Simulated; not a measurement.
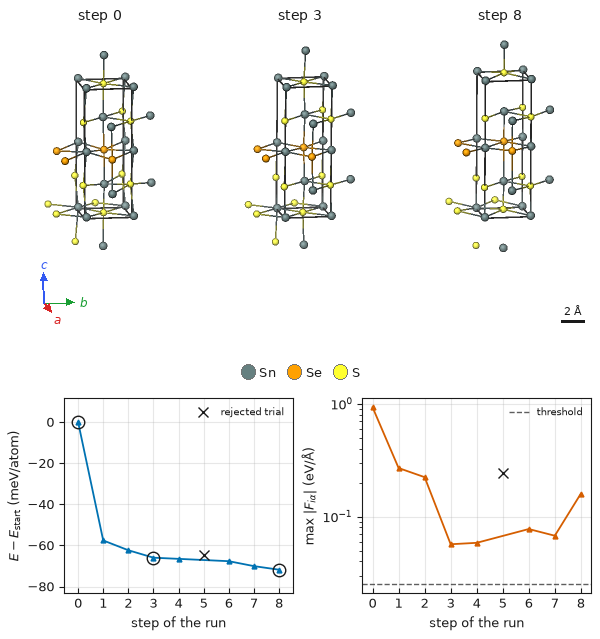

Frames of a relaxation of a crystal of Sn$_{4}$SeS$_{3}$ (a generated structure, set up in P1) (coarse preliminary run), marked on the history of the run. Style: ball-and-stick. Shown: the cell of the calculation, slightly off an axis.

The calculation used DFT PBE, scalar-relativistic, plane waves, PAW. (plane-wave cutoff 420 eV; k-point mesh 6 × 6 × 2; occupations gaussian; smearing width 0.2 eV; no spin polarisation; cell and atoms relaxed; force threshold 0.025 eV/Å; at most 60 steps)

Q: What happens along the run?

A: The run was cut off at its time limit before the relaxation converged, so the last structure is only a point on the way. The energy falls by 71.8 meV per atom in 7 accepted moves (8 points after the start). The largest force component goes from 0.93 to 0.16 eV/Å. The pressure goes from 1.27 to −0.29 GPa. The line search rejected the trial step at point 5 of the run. The largest move relative to the cell is that of the Se atom, 0.46 Å along [−3 1 1]. Largest moves by element: Se 0.46 Å, S 0.44 Å, Sn 0.23 Å. The drawn cell changes as follows: a 4.212 → 4.315 Å (+2.4 %), b 4.278 → 4.155 Å (−2.9 %), c 11.766 → 12.500 Å (+6.2 %), α 90.5° → 90.0°, β 90.4° → 88.6°, γ 89.8° → 90.2°; the volume changes by +5.7 %. Near-neighbour distances that change, for instance: S–Sn 3.076 → 3.693 Å, Se–Sn 3.422 → 2.904 Å, Se–Sn 2.594 → 3.099 Å, S–Sn 2.997 → 3.479 Å. Bond angles that change, for instance: Se–Sn–Se 100.3° → 84.6°, Sn–Se–Sn 100.3° → 84.6°, Sn–Se–Sn 80.9° → 94.9°. The space group stays P1 (No. 1). Cost: 8.3 min on 1 thread of Intel(R) Xeon(R) Platinum 8259CL CPU @ 2.50GHz (Skylake/Cascade Lake) (shared host), peak memory 0.75 GiB. From step 0 to 3: the Se atom moves most (0.29 Å), volume −1.4 %, energy −66.0 meV per atom. From step 3 to 8: Se and S atoms move most (0.28 Å), volume +7.2 %, energy −5.8 meV per atom.

```tsv
step	E − E(0), meV/atom	largest force component, eV/Å	pressure, GPa	volume, Å³/atom	note
0	0.00	0.9291	1.27	26.503	
1	-57.59	0.2690	-0.27	26.593	
2	-62.36	0.2232	0.42	25.945	
3	-65.98	0.0568	0.00	26.133	
4	-66.55	0.0585	-0.29	26.429	
5	-64.80	0.2449	0.65	27.363	rejected
6	-67.68	0.0775	-0.17	26.560	
7	-70.08	0.0676	0.42	26.877	
8	-71.82	0.1594	-0.29	28.005
```
